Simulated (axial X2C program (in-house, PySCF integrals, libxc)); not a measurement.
**Relativistic diatomic calculation, with input and output: HgSr⁻**

- system: HgSr⁻, single determinant with M_S = 1/2 and |Λ| = 1.
- method: PBE0, spin-free X2C-1e, Hg dyall-av2z, Sr dyall-av2z (cores contracted) (axial X2C program (in-house, PySCF integrals, libxc))

The input:
```
{"zs": [80, 38], "q": -1, "bas": ["dyall-av2z", "dyall-av2z"], "levels": ["PBE0", "HF", "TPSSh", "PBEsol"], "cc": false, "r0": 3.18, "npts": 10, "nst": 2, "ntry": 6}
```

The line is the task of a batch: nuclear charges, charge, bases, the levels to run, a first guess of the distance and further settings. This report covers PBE0 without spin-orbit coupling. The log is that of the reference distance 3.364 Å, started from orbitals converged before.

Launched within a batch (the task file carries these settings):
```bash
python <driver script> task.json out
```

The program's output:
```
spin-free X2C-1e  PBE0
basis functions 222  fitting functions 1306  grid points 5808
iter        total energy     max residual
   1     -22804.760838220     7.50e-06
   2     -22804.760838251     5.37e-06
   3     -22804.760838259     3.33e-06
   4     -22804.760838268     1.74e-06
   5     -22804.760838270     1.14e-06
converged
one-electron -32259.13719061  Coulomb 9459.89491480  exact exchange -119.09681538  xc functional -364.63183068  nuclear repulsion 478.21008359
```

The points of the curve:

| R (Å) | E (hartree) | dipole (D; origin at the first atom, positive when the second is positive) | highest filled (eV) | lowest empty (eV) |
| --- | --- | --- | --- | --- |
| 3.263 | −22804.760313 | −10.70 | 0.60 | 1.39 |
| 3.364 | −22804.760838 | −10.96 | 0.61 | 1.38 |
| 3.482 | −22804.760967 | −11.33 | 0.62 | 1.36 |
| 3.599 | −22804.760741 | −11.77 | 0.63 | 1.35 |
| 3.751 | −22804.760160 | −12.41 | 0.63 | 1.33 |

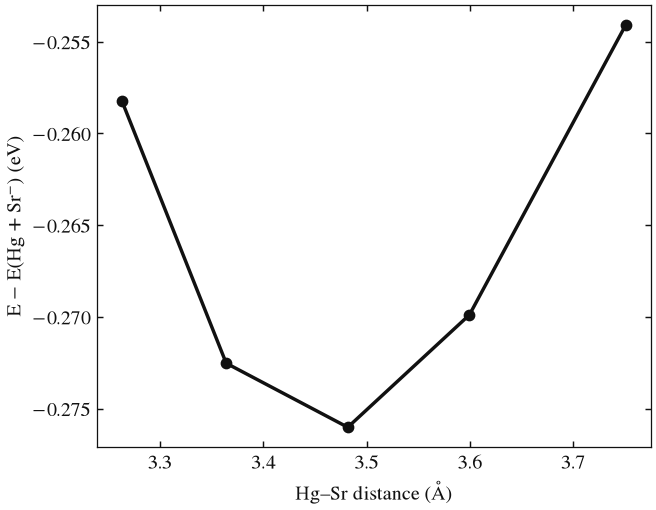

Fig. 1: Energy at 5 bond lengths, for one set of occupations held fixed; the line joins the points. A polynomial of degree 3 through 5 points gives rₑ = 3.457 Å, ωₑ = 57.44 cm⁻¹ and Bₑ = 0.02303 cm⁻¹. The minimum lies 0.28 eV below Hg + Sr⁻, each computed as one determinant at the same level.

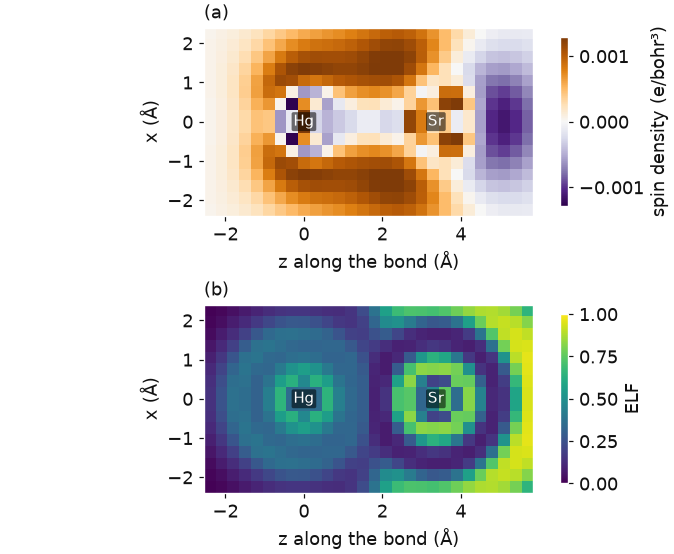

Fig. 2: (a) spin density; (b) electron localisation function, in a plane that holds the axis, at 3.36 Å, on points 0.3 Å apart (one half computed, the other mirrored); the structure near the nuclei is finer than these points.

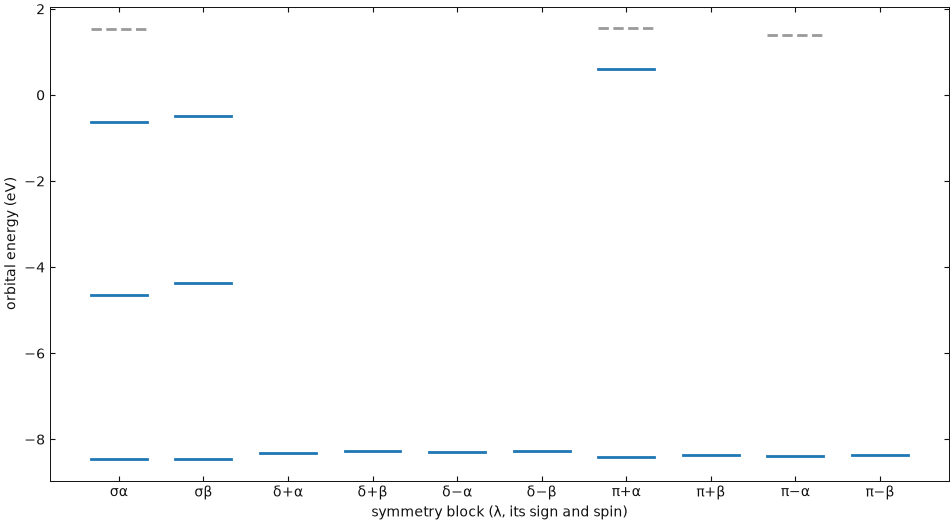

Fig. 3: Orbital energies near the frontier at 3.36 Å, filled (solid) and empty (dashed); a label such as π−α means λ = −1 and α spin. The highest filled orbital (π+α; 45 % Sr p, 45 % Hg p) lies at 0.61 eV, the lowest empty one (π−α; 76 % Sr p, 22 % Hg p) at 1.38 eV. A filled level above zero is held only by the finite basis .

Key numbers:

```
                    quantity                                                                 value
                     outcome                             converged; a filled level lies above zero
              bond length rₑ                                                               3.457 Å
                          ωₑ                                                            57.44 cm⁻¹
       energy at the minimum                                                  −22804.76097 hartree
   depth below the fragments                                                               0.28 eV
largest ⟨S²⟩ along the curve                                                                  0.78
                    hardware  1 thread of Arm Neoverse N1, 98 GiB of memory available, shared host
                   wall time                                                                 9.1 s
```

Remarks:

The highest filled level (PBE0, up to 0.63 eV) lies above zero. That is common for anions, where the functional's self-interaction leaves the outer electrons unbound; only the finite basis holds them, so such levels depend on it. Limits: 5 of the 10 points asked for were kept.
